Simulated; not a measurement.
# Ligand exchange: GaH2Cl + C2H7NSi → GaH2(NH2) + C2H5ClSi

Species: GaH2Cl `[Cl][GaH2]`, singlet; C2H7NSi `C=C[SiH2]N`, singlet; GaH2(NH2), singlet; C2H5ClSi `C=C[SiH2]Cl`, singlet. The partners trade Cl for NH2: Ga–Cl and Si–NH2 bonds give way to Ga–NH2 and Si–Cl.

Shapes, held fixed at every level: PBE0-D4/def2-TZVP. Flexible molecules stand in one conformer, not always the lowest. Programs: an electronic-structure code. The zero-point and thermal change to 298 K, harmonic and unscaled (PBE0-D4/def2-TZVP), is +0.4 kJ/mol.

```json
{"level": "HF/def2-TZVPP", "kind": "Hartree–Fock", "ΔH(298 K) (kJ/mol)": "+41.1", "less CCSD(T)/def2-TZVPP": "+17.5", "core time (sum over the molecules)": "–"}
{"level": "r2SCAN-D4/def2-TZVPP", "kind": "meta-GGA", "ΔH(298 K) (kJ/mol)": "+25.4", "less CCSD(T)/def2-TZVPP": "+1.8", "core time (sum over the molecules)": "45 s"}
{"level": "B3LYP-D4/def2-TZVPP", "kind": "global hybrid", "ΔH(298 K) (kJ/mol)": "+27.5", "less CCSD(T)/def2-TZVPP": "+3.9", "core time (sum over the molecules)": "40 s"}
{"level": "PBE0-D4/def2-TZVPP", "kind": "global hybrid", "ΔH(298 K) (kJ/mol)": "+26.8", "less CCSD(T)/def2-TZVPP": "+3.2", "core time (sum over the molecules)": "26 s"}
{"level": "r2SCAN0-D4/def2-TZVPP", "kind": "global hybrid", "ΔH(298 K) (kJ/mol)": "+29.2", "less CCSD(T)/def2-TZVPP": "+5.6", "core time (sum over the molecules)": "46 s"}
{"level": "B2PLYP/def2-TZVPP", "kind": "double hybrid", "ΔH(298 K) (kJ/mol)": "+25.1", "less CCSD(T)/def2-TZVPP": "+1.5", "core time (sum over the molecules)": "45 s"}
{"level": "CCSD/def2-SVP", "kind": "coupled cluster or CI", "ΔH(298 K) (kJ/mol)": "+25.8", "less CCSD(T)/def2-TZVPP": "+2.2", "core time (sum over the molecules)": "–"}
{"level": "CCSD(T)/def2-TZVPP", "kind": "coupled cluster or CI", "ΔH(298 K) (kJ/mol)": "+23.6", "less CCSD(T)/def2-TZVPP": "0.0", "core time (sum over the molecules)": "11 min"}
```

The highest level, CCSD(T)/def2-TZVPP, gives ΔH(298 K) = +23.6 kJ/mol; the levels span +23.6 to +41.1. The column of differences is taken from that level and isn't an error. No measured value is set beside it here. Relativity is left out for Ga. Outer-core shells of Ga are correlated in most correlated rows, in sets that cover them unevenly. Core time is wall time times threads, on shared x86 and Arm servers, and rough.

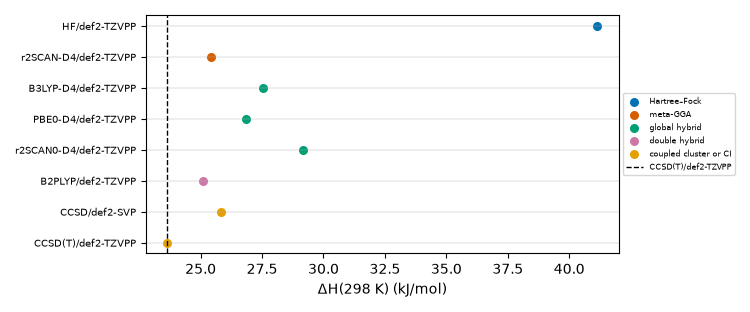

The values of the table, level by level.

Timing: 32 timed runs behind this (inputs of 4 to 11 atoms) took 0.35 s to 5.3 min of wall time each (median 5.1 s), on 2 to 4 threads of AMD EPYC 9R45 or Arm Neoverse V2 (where recorded). Of these: CCSD(T)/def2-SVP single point (4 runs), 0.35 to 8 s each; PBE0-D4/def2-TZVPP single point (4 runs), 0.45 to 6.5 s each; B3LYP-D4/def2-TZVPP single point (4 runs), 0.6 to 11 s each; r2SCAN0-D4/def2-TZVPP single point (4 runs), 0.7 to 12 s each; CCSD(T)/def2-TZVPP single point (4 runs), 1.4 s to 3.6 min each; PBE0-D4/def2-TZVP vibrational analysis (4 runs), 6 s to 5.3 min each. The times give a sense of scale, and aren't a controlled comparison. Some hosts were shared, so the times are rough. The program was a development build.
